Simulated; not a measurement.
## Single-point calculation, with input and output: C5H8

C5H8, computed with PBE/def2-SVP, RKS.

The geometry comes from this level: PBE0-D4/def2-TZVP.

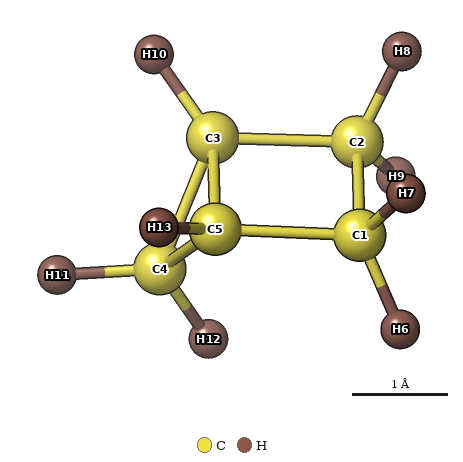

*The structure (ball-and-stick view, seen at a tilt; atoms are numbered from 1 in the order of the input).*

Bond lengths as drawn: C–C 1.49 to 1.55 Å and C–H 1.08 to 1.09 Å.

## The input
```yaml
basis:
  gaussian:
    orbitals: def2-SVP
    final_grid:
      core_spheres: 16
      valence_spheres: 14
      degree: 47
crystal:
  periodic: [false, false, false]
  atoms:
    - {symbol: C, position_ang: [-0.795730, 0.701410, -0.647570]}
    - {symbol: C, position_ang: [-0.913310, -0.799570, -0.266570]}
    - {symbol: C, position_ang: [0.189090, -0.607760, 0.765970]}
    - {symbol: C, position_ang: [1.419840, -0.085020, 0.103220]}
    - {symbol: C, position_ang: [0.304310, 0.863190, 0.392610]}
    - {symbol: H, position_ang: [-0.513080, 0.933420, -1.678310]}
    - {symbol: H, position_ang: [-1.702620, 1.254840, -0.402210]}
    - {symbol: H, position_ang: [-1.881680, -1.030970, 0.178010]}
    - {symbol: H, position_ang: [-0.706150, -1.531140, -1.052730]}
    - {symbol: H, position_ang: [0.223940, -1.064500, 1.747000]}
    - {symbol: H, position_ang: [2.288750, 0.009560, 0.743960]}
    - {symbol: H, position_ang: [1.644610, -0.363270, -0.923660]}
    - {symbol: H, position_ang: [0.442030, 1.719820, 1.040270]}
hamiltonian:
  xc: pbe
```

Run on 1 thread of Arm Neoverse V1, 24 GiB of memory available, shared host.

Launch command:
```bash
dft run input.yaml --threads 1 --pin off --max-ram 3480MiB --events-out events.jsonl --progress --plain --runs-dir runs
```

## Log
```
Functional definition: PBE
  name "PBE"
  parameter kappa = 0.804
  parameter beta = 0.06672455060314922
  exchange = pbe_x(kappa = kappa, mu = beta*pi^2/3)
  correlation = pbe_c(beta = beta)
1254 factors; their error is unknown
mean field evaluation 1: about -5290.9596 eV, gradient 6.6e1 eV
mean field evaluation 2: about -5270.5176 eV, gradient 1.1e2 eV
mean field evaluation 4: about -5302.7544 eV, gradient 4.7e0 eV
mean field evaluation 8: about -5302.8052 eV, gradient 7.6e-2 eV
mean field evaluation 16: about -5302.7218 eV, gradient 2.4e-5 eV
mean field -5302.72181248 eV, -194.8714322947 hartree, gradient 2.4e-5 eV, S^2 0.000000; 0 other end points of the search recorded, 0 dependent functions left out
reference -5302.72184944 eV, -194.8714336530 hartree; 19, 19 occupied and 91, 91 virtual orbitals, 1254 factors
Total energy: -5302.72184944 eV, -194.8714336530 hartree
```

## Summary

| quantity | value |
| --- | --- |
| outcome | converged |
| total energy | −194.871434 hartree |
| basis functions | 110 |
| SCF solution under orbital rotations | stable |
| wall time | 5.1 s |
| peak memory | 0.15 GiB |
